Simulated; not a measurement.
## Pt(111) / 2 × (2 Ir(111), 2 Pt(111)) / Pt(111): do interface resistances add?

Aim: resistance against the number of bilayers, first Pt(111) / 2 × (2 Ir(111), 2 Pt(111)) / Pt(111).

Program: an electronic-structure code. Level of theory: plane-wave DFT, PBE, PAW files; ballistic transport by layer matching (Landauer), zero bias. Results are calculated unless marked as measured.

## Step 1: Set-up

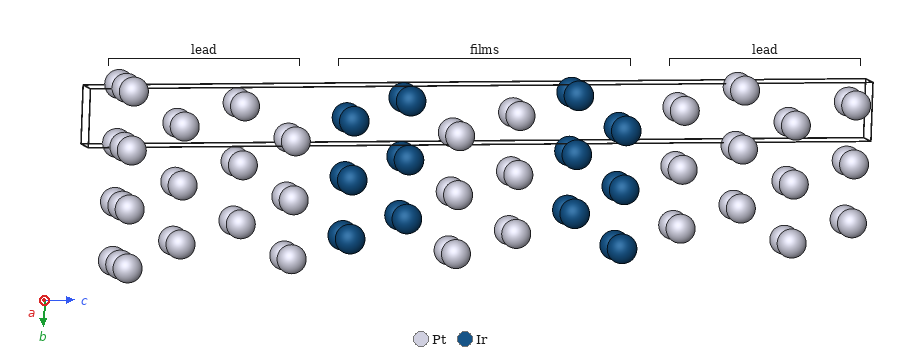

The cell as given, from the side, with the c axis across the page (platinum light grey, iridium blue). 2×3×1 cells are drawn. Some periodic images of atoms are drawn too.

The cell holds 14 atoms: 10 Pt and 4 Ir. Its edges and angles: a = 2.773 Å, b = 2.773 Å, c = 31.182 Å, α = 87.5°, β = 92.5°, γ = 120.0°. It derives from Pt and Ir. Regions: lead, 8 atoms (8 Pt); films, 6 atoms (4 Ir and 2 Pt). The structure is stacked along c, and the current runs across the ab planes.

Coordinates:

```cif
data_structure
_symmetry_space_group_name_H-M 'P 1'
_symmetry_Int_Tables_number 1
_cell_length_a 2.7731
_cell_length_b 2.7731
_cell_length_c 31.1817
_cell_angle_alpha 87.451
_cell_angle_beta 92.549
_cell_angle_gamma 120.000
_cell_volume 207.39
loop_
_atom_site_label
_atom_site_type_symbol
_atom_site_fract_x
_atom_site_fract_y
_atom_site_fract_z
_atom_site_occupancy
Pt1 Pt 0.01212 0.98788 0.03636 1
Pt2 Pt 0.36969 0.63031 0.10907 1
Pt3 Pt 0.72726 0.27274 0.18178 1
Pt4 Pt 0.08483 0.91517 0.25449 1
Ir5 Ir 0.44165 0.55835 0.32495 1
Ir6 Ir 0.79773 0.20227 0.39318 1
Pt7 Pt 0.15455 0.84545 0.46364 1
Pt8 Pt 0.51212 0.48788 0.53636 1
Ir9 Ir 0.86894 0.13106 0.60682 1
Ir10 Ir 0.22502 0.77498 0.67505 1
Pt11 Pt 0.58184 0.41816 0.74551 1
Pt12 Pt 0.93941 0.06059 0.81822 1
Pt13 Pt 0.29698 0.70302 0.89093 1
Pt14 Pt 0.65455 0.34545 0.96364 1
```

## Step 2: With 2 films

The film is laid into the lead at the lead's in-plane lattice, and the cell closes on the lead's own image. The mesh across the current, 30×30, is finer than the density's, because channels open and close sharply across the zone. Energies from -1 to 1 eV in steps of 0.036 eV cover the slope of the Fermi function at 300 K, so the program can form a conductance.

The input, input.yaml:

```yaml
crystal:
  lattice:
    - [2.7731313745, 0.0, 0.0]
    - [-1.3865656872, 2.4016022183, 0.0]
    - [-1.3865656872, 0.8005340728, 31.1405587536]
  atoms:
    - { symbol: Pt, position: [0.0121184525, 0.9878815475, 0.0363553574] }
    - { symbol: Pt, position: [0.3696886907, 0.6303113093, 0.1090660722] }
    - { symbol: Pt, position: [0.727258929, 0.272741071, 0.181776787] }
    - { symbol: Pt, position: [0.0848291672, 0.9151708328, 0.2544875017] }
    - { symbol: Ir, position: [0.4416514886, 0.5583485114, 0.3249544657] }
    - { symbol: Ir, position: [0.7977258929, 0.2022741071, 0.3931776787] }
    - { symbol: Pt, position: [0.1545482142, 0.8454517858, 0.4636446426] }
    - { symbol: Pt, position: [0.5121184525, 0.4878815475, 0.5363553574] }
    - { symbol: Ir, position: [0.8689407738, 0.1310592262, 0.6068223213] }
    - { symbol: Ir, position: [0.2250151781, 0.7749848219, 0.6750455343] }
    - { symbol: Pt, position: [0.5818374994, 0.4181625006, 0.7455124983] }
    - { symbol: Pt, position: [0.9394077377, 0.0605922623, 0.818223213] }
    - { symbol: Pt, position: [0.2969779759, 0.7030220241, 0.8909339278] }
    - { symbol: Pt, position: [0.6545482142, 0.3454517858, 0.9636446426] }
kpoints:
  mp_grid: { grid: [15, 15, 1] }
hamiltonian:
  xc: pbe
scf:
  occupations: { method: fermi_dirac, width: 0.1 }
output:
  transmission: { leads: [[0, 1]], kmesh: [30, 30], e_range: [-1.0, 1.0], de: 0.036 }
  write_potential: true
  write_density: true
  volumetric_format: npy
  elf: true
```

On the command line:

```sh
dft run input.yaml --threads 4 --pin off --max-ram 8192MiB --backend cpu --events-out ev --progress --plain --runs-dir out
```

Numbers of over 12 decimals in the logs are rounded to 6 here.

Log:

```text
Warning: crystal.symmetry: narrowed to the stabiliser of the k-point mesh — unitary ops 12 → 4; excluded 8 operations that carry a point of the 15×15×1 mesh (shift [0, 0, 0]) off the mesh (the run samples exactly the mesh kpoints.mp_grid names, as under crystal.symmetry.detect: false, and its converged state has the mesh's symmetry, not the crystal's; ε∞, the Born charges and the force constants of a linear response (`dielectric:` by the response, `phonons.method: dfpt`) are averaged over those of the crystal's operations that the state keeps within a tolerance, where `mesh_tensors`, `unaveraged_element` or `gamma_mean_max_change_ev_ang2` stands beside them; [rest of the remark cut]
Engine: dft, aarch64-unknown-linux-gnu
Pseudopotentials: kind: paw
Pseudopotential: Pt, paw, valence charge 18, recommended cutoff 420 eV (normal), Pt.paw
Pseudopotential: Ir, paw, valence charge 17, recommended cutoff 420 eV (normal), Ir.paw
Functional definition: PBE
  parameter kappa = 0.804
  parameter beta = 0.066725
  exchange = pbe_x(kappa = kappa, mu = beta*pi^2/3)
  correlation = pbe_c(beta = beta)
Crystal: 14 atoms, lattice volume = 207.395 Å³
Basis set: ecut = 420 eV, 4077 PW (Γ)
Bands: 149, of which v1, the nominal top of the filled ones, is band 124 counted from 1 (123 counted from 0)
Symmetry: 4 space group operations
k-points: 64 of 225
Non-local potential: Pt, projectors of the file, l = 0: 3, l = 1: 2, l = 2: 2, l = 3: 1
Non-local potential: Ir, projectors of the file, l = 0: 3, l = 1: 2, l = 2: 2, l = 3: 1
PAW form: soft (Blöchl's): semilocal exchange-correlation on the pseudo side does not see the compensation charge
PAW one-centre angular grid: Pt, 590 points (default); XC on 64 Gauss nodes
PAW one-centre angular grid: Ir, 590 points (default); XC on 64 Gauss nodes
Initial density: superposition of atomic densities (neutral atoms: chi_scale 0, normalization atom), corrected by the library's trained network
Initial wavefunctions: pseudopotential atomic-orbital guess
Functional: x = pbe(κ = 0.804, μ = 0.219515), c = pbe(β = 0.066725)
SCF iter   1: F=—  HF=-172971.348436 eV  |F-HF|=—  |Δ(HF+E_count)|=         —  Δρ=1.66e-2  dr2=3.44e1  ethr=1.77e-3  ⟨swp⟩=5.2  Hψ=31352  notcnv=0  defer=405
preconditioner: auto → Kerker (q_TF=auto, 2.811 Å⁻¹)  [metal: Δε(μ)=0.002 eV  Ē_g=8.363 eV  σ=0.100 eV  W_gap=0.01  n_scr=86 (ndim 8)  ℏωp=30.1 eV  f_vac=0.000  D(μ)=18.05/eV (n_scr^D=218)]
SCF iter   2: F=—  HF=-172971.291276 eV  |F-HF|=—  |Δ(HF+E_count)|=   5.72e-2  Δρ=8.23e-3  dr2=1.15e1  ethr=1.77e-3  ⟨swp⟩=1.0  Hψ=11008  notcnv=0  defer=405
SCF iter   3: F=—  HF=-172971.260253 eV  |F-HF|=—  |Δ(HF+E_count)|=   3.10e-2  Δρ=1.30e-3  dr2=3.66e-1  ethr=1.77e-3  ⟨swp⟩=1.0  Hψ=8975  notcnv=0  defer=405
SCF iter   4: F=—  HF=-172971.256704 eV  |F-HF|=—  |Δ(HF+E_count)|=   3.55e-3  Δρ=4.20e-4  dr2=3.84e-2  ethr=1.48e-4  ⟨swp⟩=1.0  Hψ=8975  notcnv=0  defer=436
SCF iter   5: F=—  HF=-172971.256554 eV  |F-HF|=—  |Δ(HF+E_count)|=   1.50e-4  Δρ=1.72e-4  dr2=9.06e-4  ethr=1.55e-5  ⟨swp⟩=1.0  Hψ=8975  notcnv=0  defer=436
SCF iter   6: F=—  HF=-172971.256552 eV  |F-HF|=—  |Δ(HF+E_count)|=   2.21e-6  Δρ=2.89e-5  dr2=5.07e-6  ethr=3.65e-7  ⟨swp⟩=1.0  Hψ=8975  notcnv=0  defer=436
SCF iter   7: F=—  HF=-172971.257155 eV  |F-HF|=—  |Δ(HF+E_count)|=   6.03e-4  Δρ=8.41e-6  dr2=4.91e-6  ethr=2.04e-9  ⟨swp⟩=1.6  Hψ=9662  notcnv=0  defer=436
SCF iter   8: F=—  HF=-172971.257155 eV  |F-HF|=—  |Δ(HF+E_count)|=   2.17e-8  Δρ=3.28e-6  dr2=7.90e-7  ethr=1.98e-9  ⟨swp⟩=1.0  Hψ=8975  notcnv=0  defer=436
SCF iter   9: F=-172971.257155 eV  HF=-172971.257155 eV  |F-HF|=1.45e-8  |Δ(HF+E_count)|=   6.40e-9  Δρ=6.38e-7  dr2=1.50e-8  ethr=4.03e-11  ⟨swp⟩=6.9  Hψ=24701  notcnv=0
SCF 1 converged in 9 iterations: F = -172971.257155 eV  dr2 = 1.50e-8
  greatest PAW one-centre occupation: 1.000 electrons in one spin orbital (limit 2), on the Pt atom at site 10 (counted from 0), in its partial waves of l = 0
transmission: 1398 of 13978 steps passed
transmission: 2796 of 13978 steps passed
[...]
transmission: 13978 of 13978 steps passed
SCF converged after 9 iterations
Free energy (F): -172971.257155 eV
Harris-Foulkes:  -172971.257155 eV  (|F-HF|=1.45e-8)
Internal energy: -172970.619419 eV  (E = F + TS)
E sigma→0 (E₀):  -172970.938287 eV
Entropy (-TS):   -0.637735 eV (-45.553 meV/atom)
Fermi energy:    24.107937 eV
--- Per-component energies (eV) ---
  E_band       = -1613.594196
  E_kinetic    = 8878.760632
  E_local      = -18876.076764  (includes V_loc(G=0)·N_el)
  E_nonlocal   = 2287.870600
  E_hartree    = 7072.099878
  E_xc         = -3694.808747
  E_vxc        = -4235.834188  (∫ρ·V_xc dr)
  E_paw        = -131433.852630  (= ΣΔE_a)
  E_vpaw       = -3812.517046  (= ΣTr[D̂ρ^β])
  E_aug_tail   = 0.002259  (compensation charges beyond the density's cutoff)
  E_ewald      = -37204.614647
  E_smearing   = -0.637735  (= −TS)
  E_closure    = 0.000000  (closes the sum)
  Σ components = -172971.257155   (vs F -172971.257155, Δ=0.00e0)
--- Band table (eV; the first three rows and the last of 64) ---
  k-point 0: bands = [... 120 lower, 22.6748, 22.6781, 22.6783, 22.7850, 22.8008, 22.9243, 22.9249, 22.9564, ... 21 higher]
  k-point 1: bands = [... 120 lower, 22.5750, 22.6470, 22.6697, 22.7262, 22.7704, 22.8588, 22.9181, 22.9533, ... 21 higher]
  k-point 2: bands = [... 120 lower, 22.5592, 22.5927, 22.8003, 22.8071, 22.8549, 22.9969, 23.0821, 23.1885, ... 21 higher]
  k-point 63: bands = [... 120 lower, 24.4806, 24.5703, 24.6372, 24.7983, 24.8113, 24.8425, 25.1066, 25.1950, ... 21 higher]
--- Transmission ---
  basis      : 61 plane waves across, 58 finite elements along
  points     : 241, standing for a mesh of 30 x 30
  filling    : by the input's occupations and mesh, since the crystals that have channels conduct as metals do. If one of these is a semiconductor, that mesh has misplaced its level
  energies   : 56 from -1.000000 to 0.980000 eV about the Fermi level, 0.036000 eV apart; the leads are filled to 0.000000 eV, and channels, transmission and decay are at 0.008000 eV
  crystal 0  : Pt1, at the sites [0, 1], period 2.2643 Å, over 18.11 Å; its Hamiltonian steps by up to 2.6 meV
    offset         : up to 0.0000 Å between an atom of the period and one for which it stands
    filled         : 12.7 meV over the level at which it is neutral
    channels       : 1.781111e0 a spin
    conductance    : 2.0186e15 S/m² at 300 K; may be off by some 0.0 % by where its bands' edges are placed, 2.9 % from the k-mesh, 1.9 % from the distance to neutral
    slowest decay  : 0.0600 /Å at (0.3667, 0.3333)
  junction   : crystal 0 to crystal 0, 0.70 to 29.57 Å
    transmission   : 8.581821e-1 a spin
    conductance    : 9.8915e14 S/m² at 300 K (9.3371e14 on every other point, 9.8360e14 on every other energy)
    error estimate : 0.6 % from the energy spacing and 0.4 % from band edges of the leads and from resonances (wavevectors taken as independent; lower de), 5.3 % from the k-mesh, 2.5 % from the steps of its leads' Hamiltonians or their offsets (lay more layers), 0.6 % from the distance to neutral
    resistance     : 5.1559e-4 Ω µm² beyond half of each lead's own
```

It took 7.3 min on 4 threads of Arm Neoverse V2, shared host; peak memory 1.7 GiB.

Reading the cycles: dr2 is the Hartree energy of the density residual (eV), the measure of convergence; HF is the Harris–Foulkes estimate of the energy, which meets the free energy F at convergence.

This step gave:

- free energy: -172971.2572 eV
- energy at zero smearing: -172970.9383 eV
- Fermi energy: 24.11 eV
- cell area: 6.660 Å²
- step of the lead's potential: 2.6 meV
- ballistic conductance of the lead: 2.02e15 S/m²
- estimated errors of the lead's conductance: 0, 2.9, 1.9 % (band edges, k-mesh, distance from neutral)
- lead conductance per cell: 1.735 G₀
- conductance of the junction: 9.89e14 S/m²
- junction conductance per cell: 0.8502 G₀
- estimated errors of the junction's conductance: 0.6, 0.4, 5.3, 2.5, 0.6 % (energy step, band edges, k-mesh, leads' steps, distance from neutral)
- area resistance that the stack adds (contact term taken off, spin by spin): 0.5156 fΩ m²

Per spin. Transmission, zone mean against energy, zero at the Fermi level:

| energy (eV) | transmission, zone mean |
| --- | --- |
| -1.000 | 1.04 |
| -0.892 | 0.996 |
| -0.784 | 1.01 |
| -0.712 | 1.01 |
| -0.604 | 0.978 |
| -0.496 | 1.01 |
| -0.388 | 0.935 |
| -0.316 | 0.937 |
| -0.208 | 0.998 |
| -0.172 | 1.000 |
| -0.100 | 0.965 |
| 0.008 | 0.858 |
| 0.116 | 0.760 |
| 0.188 | 0.697 |
| 0.296 | 0.665 |
| 0.404 | 0.573 |
| 0.512 | 0.498 |
| 0.584 | 0.530 |
| 0.692 | 0.562 |
| 0.800 | 0.580 |
| 0.908 | 0.620 |

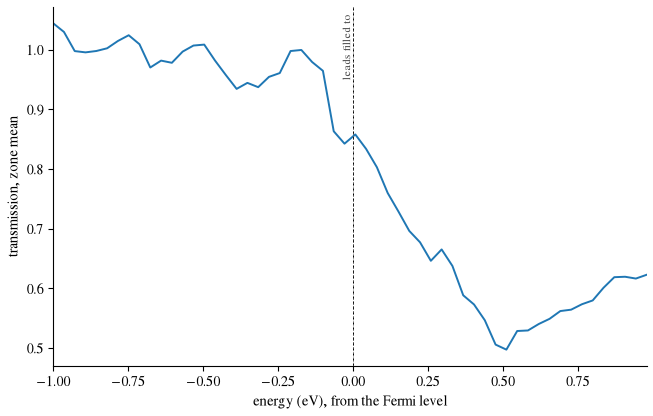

Transmission, zone mean against energy.

Per spin. Open channels, zone mean, lead against energy, zero at the Fermi level:

| energy (eV) | open channels, zone mean, lead |
| --- | --- |
| -1.000 | 1.58 |
| -0.892 | 1.55 |
| -0.784 | 1.6 |
| -0.712 | 1.63 |
| -0.604 | 1.67 |
| -0.496 | 1.78 |
| -0.388 | 1.74 |
| -0.316 | 1.84 |
| -0.208 | 2.04 |
| -0.100 | 1.94 |
| 0.008 | 1.78 |
| 0.116 | 1.39 |
| 0.188 | 1.24 |
| 0.296 | 1.07 |
| 0.404 | 0.883 |
| 0.512 | 0.623 |
| 0.584 | 0.643 |
| 0.692 | 0.67 |
| 0.800 | 0.737 |
| 0.908 | 0.683 |

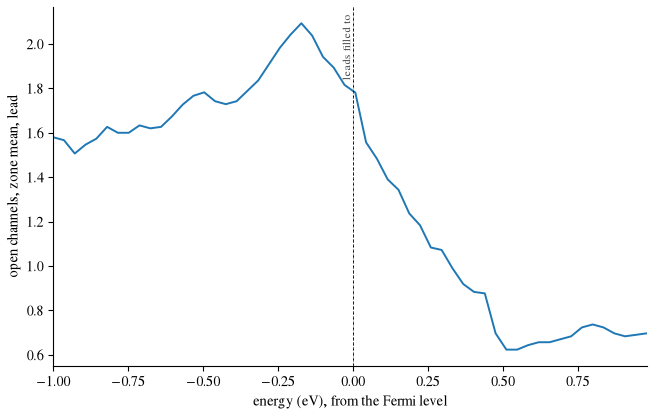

Open channels, zone mean, lead against energy.

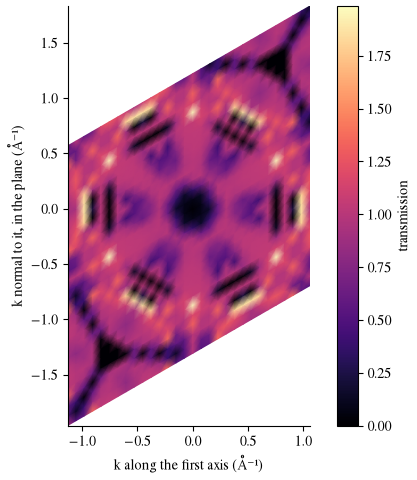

Transmission over k1 and k2. At 0.0080 eV from the Fermi level.

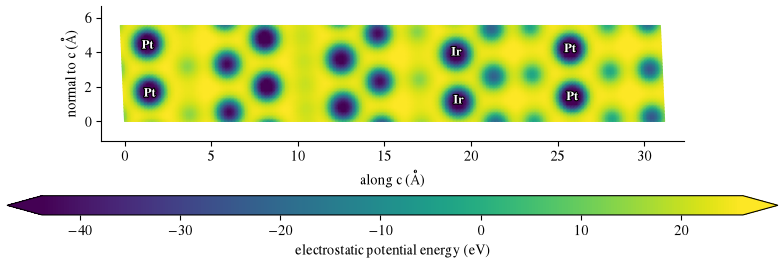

Electrostatic potential energy in the ca plane at fractional y = 0.061, with atoms of Pt and Ir within 0.2 Å of it. With pseudopotentials it is smooth inside the atoms' cores, unlike the true potential. The map starts off the cell's origin, so that atoms lie inside it.

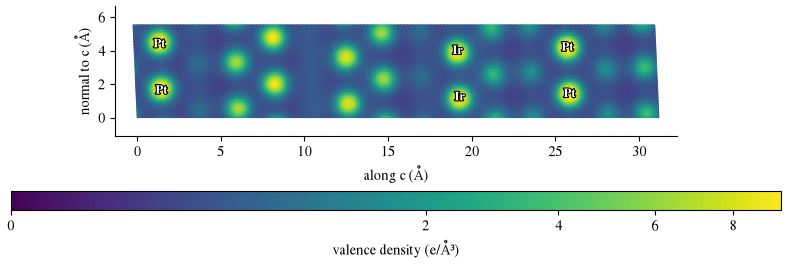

Valence density in the ca plane at fractional y = 0.061, with atoms of Pt and Ir within 0.2 Å of it. It is the smooth field of the valence electrons, not physical close to the nuclei. The map starts off the cell's origin, so that atoms lie inside it. The colour scale is stretched toward low values.

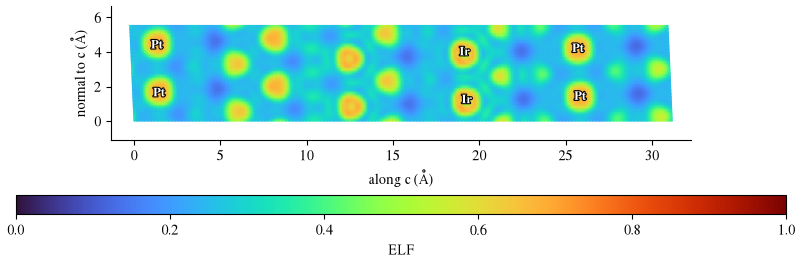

ELF in the ca plane at fractional y = 0.061, with atoms of Pt and Ir within 0.2 Å of it. It is the smooth field of the valence electrons, not physical close to the nuclei. The map starts off the cell's origin, so that atoms lie inside it.

The lead's potential steps by 2.6 meV from period to period, small in itself. The program estimates the junction's conductance to 5.3 % from the k-mesh, 0.6 % from the leads' distance from neutral and 2.5 % from their steps.

By hand: 1/G − 1/G_lead = 1/0.9891 − 1/2.019 = 0.516 fΩ m² with G in 10¹⁵ S/m².

## Step 3: With 3 films, bilayers 3

The stack now holds 3 films; the k-mesh follows the cell, and the energies span -0.27 to 0.27 eV.

System of this step: Pt(111) / 3 × (2 Ir(111), 2 Pt(111)) / Pt(111). The cell holds 18 atoms: 12 Pt and 6 Ir. Cell: a = 2.773 Å, b = 2.773 Å, c = 39.918 Å, α = 90.0°, β = 90.0°, γ = 120.0°. It derives from Pt and Ir. Regions: lead, 8 atoms (8 Pt); films, 10 atoms (6 Ir and 4 Pt). The structure is stacked along c, and the current runs across the ab planes.

The input, input.yaml:

```yaml
crystal:
  lattice:
    - [2.7731313745, 0.0, 0.0]
    - [-1.3865656872, 2.4016022183, 0.0]
    - [0.0, 0.0, 39.9180812732]
  atoms:
    - { symbol: Pt, position: [0.0, 0.0, 0.0283612365] }
    - { symbol: Pt, position: [0.3333333333, 0.6666666667, 0.0850837094] }
    - { symbol: Pt, position: [0.6666666667, 0.3333333333, 0.1418061824] }
    - { symbol: Pt, position: [0.0, 0.0, 0.1985286554] }
    - { symbol: Ir, position: [0.3333333333, 0.6666666667, 0.2535007522] }
    - { symbol: Ir, position: [0.6666666667, 0.3333333333, 0.306722473] }
    - { symbol: Pt, position: [0.0, 0.0, 0.3616945698] }
    - { symbol: Pt, position: [0.3333333333, 0.6666666667, 0.4184170428] }
    - { symbol: Ir, position: [0.6666666667, 0.3333333333, 0.4733891396] }
    - { symbol: Ir, position: [0.0, 0.0, 0.5266108604] }
    - { symbol: Pt, position: [0.3333333333, 0.6666666667, 0.5815829572] }
    - { symbol: Pt, position: [0.6666666667, 0.3333333333, 0.6383054302] }
    - { symbol: Ir, position: [0.0, 0.0, 0.693277527] }
    - { symbol: Ir, position: [0.3333333333, 0.6666666667, 0.7464992478] }
    - { symbol: Pt, position: [0.6666666667, 0.3333333333, 0.8014713446] }
    - { symbol: Pt, position: [0.0, 0.0, 0.8581938176] }
    - { symbol: Pt, position: [0.3333333333, 0.6666666667, 0.9149162906] }
    - { symbol: Pt, position: [0.6666666667, 0.3333333333, 0.9716387635] }
kpoints:
  mp_grid: { grid: [15, 15, 1] }
hamiltonian:
  xc: pbe
scf:
  occupations: { method: fermi_dirac, width: 0.1 }
output:
  transmission:
    leads: [[0, 1]]
    kmesh: [30, 30]
    e_range: [-0.27, 0.27]
    de: 0.036
  write_potential: true
  write_density: true
  volumetric_format: npy
```

Log:

```text
[...]
Crystal: 18 atoms, lattice volume = 265.853 Å³
Basis set: ecut = 420 eV, 5245 PW (Γ)
Bands: 191, of which v1, the nominal top of the filled ones, is band 159 counted from 1 (158 counted from 0)
Symmetry: 12 space group operations
[...]
k-points: 27 of 225
[...]
--- Transmission ---
  basis      : 61 plane waves across, 74 finite elements along
  points     : 91, standing for a mesh of 30 x 30
[...]
filled         : 13.0 meV over the level at which it is neutral
    channels       : 1.678889e0 a spin
[...]
slowest decay  : 0.0212 /Å at (0.3667, 0.2667)
  junction   : crystal 0 to crystal 0, 0.70 to 38.35 Å
    transmission   : 8.253891e-1 a spin
[...]
resistance     : 5.7056e-4 Ω µm² beyond half of each lead's own
[key lines of the parts left out:]
SCF converged after 9 iterations
Free energy (F): -221887.783862 eV
Fermi energy:    24.225219 eV
```

It took 2.4 min on 4 threads; peak memory 1.7 GiB; 6.7 min of CPU time.

Numbers from this step:

```
free energy                                                                : -221887.7839 eV
energy at zero smearing                                                    : -221887.3799 eV
Fermi energy                                                               : 24.23 eV
step of the lead's potential                                               : 2.5 meV
lead conductance per cell                                                  : 1.734 G₀
conductance of the junction                                                : 9.38e14 S/m²
junction conductance per cell                                              : 0.8061 G₀
estimated errors of the junction's conductance                             : 0.1, 0.9, 4.8, 2.8, 0.4 % (energy step, band edges, k-mesh, leads' steps, distance from neutral)
area resistance that the stack adds (contact term taken off, spin by spin) : 0.5706 fΩ m²
```

Per spin. Transmission, zone mean against energy, zero at the Fermi level:

| energy (eV) | transmission, zone mean |
| --- | --- |
| -0.270 | 0.866 |
| -0.234 | 0.922 |
| -0.198 | 0.955 |
| -0.162 | 0.995 |
| -0.126 | 0.948 |
| -0.090 | 0.926 |
| -0.054 | 0.793 |
| -0.018 | 0.787 |
| 0.018 | 0.825 |
| 0.054 | 0.781 |
| 0.090 | 0.765 |
| 0.126 | 0.729 |
| 0.162 | 0.712 |
| 0.198 | 0.686 |
| 0.234 | 0.683 |
| 0.270 | 0.661 |

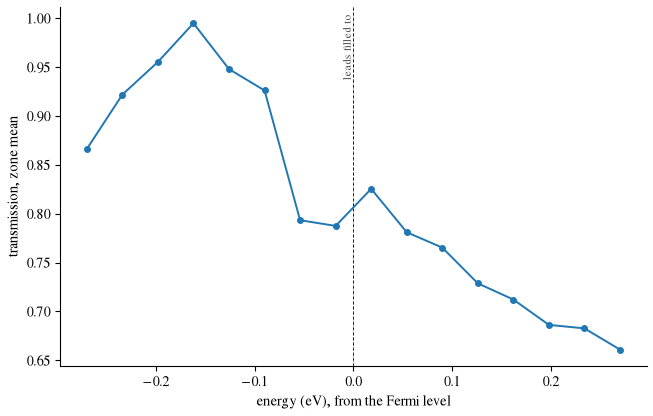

Transmission, zone mean against energy.

The conductance of the junction is 9.4e14 S/m², 5.2 % under the 9.9e14 S/m² of the last finished run, within the error estimates, leads' steps apart, of 5.3 and 4.8 %.

[end of part 1 of 2]

[Logs are printed without paths, hosts, clocks, repeated set-up lines and the standing remarks that a program may print on its own settings, such as how far it seeks lower states.]

[Hosts, paths, dates, database ids (printed as entryN), source tags and the programs' standing remarks are cut or masked in the printed files.]
